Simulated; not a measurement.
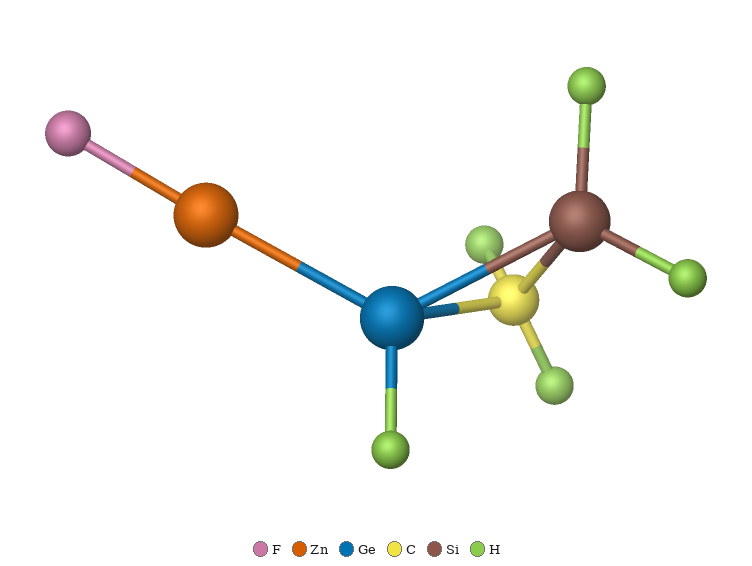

Describe the molecule.

Formula CH5FGeSiZn. As SMILES it reads `[F][Zn][Ge@H]1[CH2][SiH2]1`. Among its groups: Si–H bond. The point group is C1. Coordination, clear cases only: 1 Zn linear.

More results for the same structure follow; atom numbers are the same in all pictures, views and colours differ. The geometry was computed by an optimisation with PBE0-D4/def2-TZVP.

**Shape**

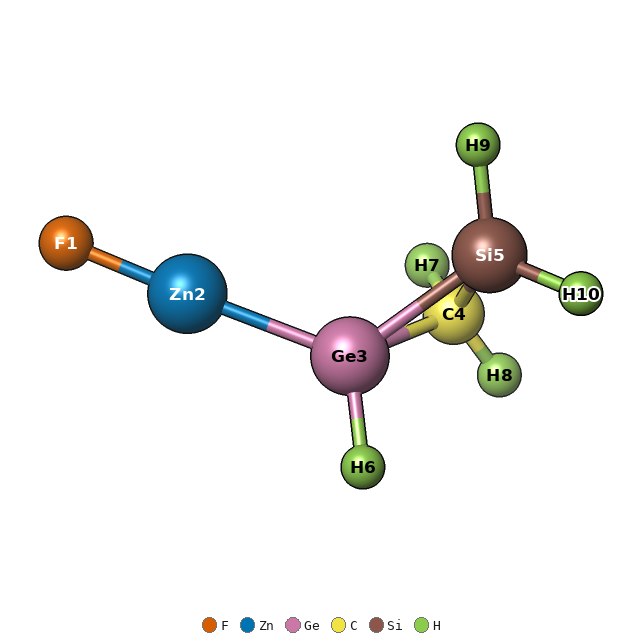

Numbered structure.

Estimate the angles F1–Zn2–Ge3, Zn2–Ge3–C4, Zn2–Ge3–Si5, Zn2–Ge3–H6, Ge3–C4–H8, Ge3–Si5–H9, Ge3–Si5–H10, C4–Ge3–H6, C4–Si5–H10, Si5–Ge3–H6, Si5–C4–H7, Si5–C4–H8.

```tsv
angle	degrees
F1–Zn2–Ge3	178.3
Zn2–Ge3–C4	117.1
Zn2–Ge3–Si5	123.5
Zn2–Ge3–H6	118.3
Ge3–C4–H8	114.1
Ge3–Si5–H9	120.2
Ge3–Si5–H10	120.7
C4–Ge3–H6	110.8
C4–Si5–H10	117.4
Si5–Ge3–H6	116.4
Si5–C4–H7	118.4
Si5–C4–H8	118.2
```

**Vibrations**

Harmonic vibrations computed with RKS PBE0-D4/def2-TZVP at a stationary point of the same level.

How many vibrational modes are there, and where do they lie?

Answer. 24 modes: 55, 75, 123, 135, 238, 337, 386, 455, 459, 561, 604, 653, 656, 736, 761, 873, 894, 919, 1371, 2148, 2236, 2260, 3130, 3212 cm⁻¹.

**Levels of theory compared**

Program: an electronic-structure code.

Compare HOMO energy (eV) at these levels: B97M-V/def2-TZVPP; BHLYP-D4/def2-TZVPP; BLYP-D4/def2-TZVPP; PBE0-D4/def2-QZVPP; revPBE-D4/def2-TZVPP; ωB97M-V/def2-QZVPP; ωB97X-V/def2-TZVPP.

| level | HOMO energy (eV) |
| --- | --- |
| B97M-V/def2-TZVPP | −6.03 |
| BHLYP-D4/def2-TZVPP | −7.56 |
| BLYP-D4/def2-TZVPP | −5.69 |
| PBE0-D4/def2-QZVPP | −6.76 |
| revPBE-D4/def2-TZVPP | −5.78 |
| ωB97M-V/def2-QZVPP | −8.69 |
| ωB97X-V/def2-TZVPP | −8.84 |

**Dipole moment**

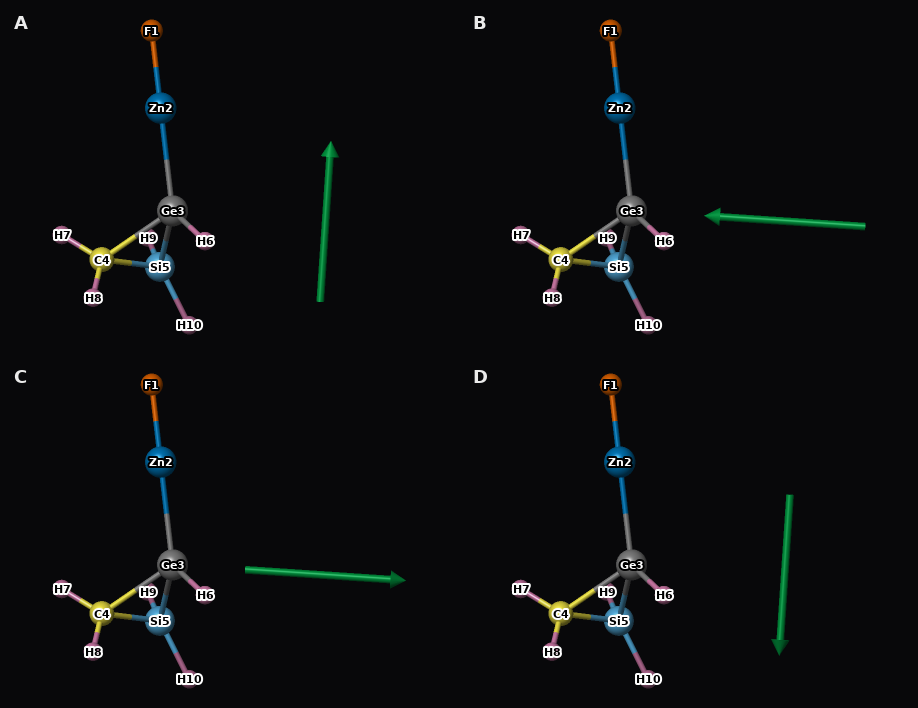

The same molecule four times, each with an arrow. Method: RKS r2SCAN-D4/def2-TZVPP.

Which arrow points along the dipole moment, from the negative to the positive end?

Answer. D. The dipole moment is 2.85 D; it points from the side of F1 to the side of H10 (the outermost atoms at the two ends).

Cost: 10 timed runs behind this (inputs of 10 atoms) needed 2.4 s to 1.7 min of wall time each (median 5 s), on one NVIDIA H100 GPU, with 2 threads of AMD EPYC 7R13. Of these: revPBE-D4/def2-TZVPP single point, 2.4 s; BHLYP-D4/def2-TZVPP single point, 3.8 s; PBE0-D4/def2-QZVPP single point, 4.9 s; wB97X-V/def2-TZVPP single point, 5 s; wB97M-V/def2-QZVPP single point, 9 s; PBE0-D4/def2-TZVP vibrational analysis, 1.7 min. The times give a sense of scale, and aren't a controlled comparison. The hosts and some GPUs were shared with other jobs. The program was a development build.
